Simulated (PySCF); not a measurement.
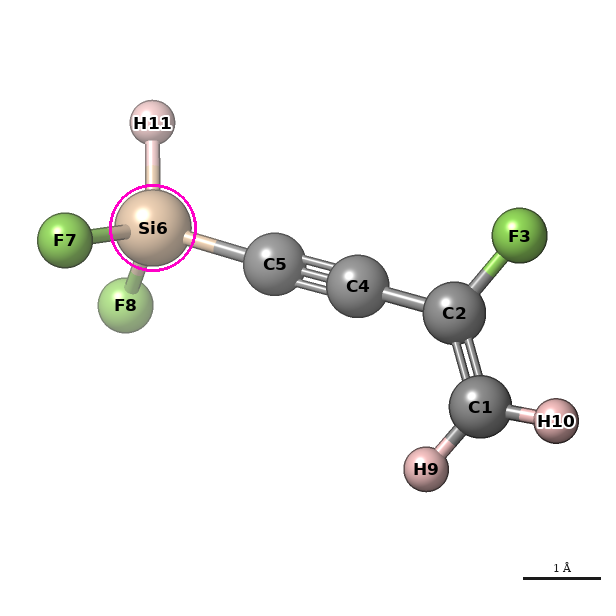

Orthographic view. Distant atoms are faded towards the background colour. The geometry was computed by an optimisation with PBE0-D3(BJ)/def2-SVP. No frequency run is at hand to confirm it as a minimum.

Q: Name the neighbours of the circled atom.

A: The circled atom is Si6; it is bonded to C5, F7, F8, H11.

Q: Of Si6 and F7, which is nearer the viewer?

A: F7; the bond to Si6 points away from the viewer, so it looks shorter than its 1.61 Å.

Q: Which atom is farthest from the viewer?

A: F8, 2.2 Å behind the mean position.

Q: What is the shortest path along bonds from the circled atom to F3?

A: Si6–C5–C4–C2–F3, 4 bonds; through space the two are 5.15 Å apart.

Cost: the PBE0-D3(BJ)/def2-SVP geometry optimisation behind this (11 atoms in its input) took 76 s of wall time on one thread of Arm Neoverse V2, with a peak memory of 0.55 GiB. The host was shared with other jobs, which can slow a run.
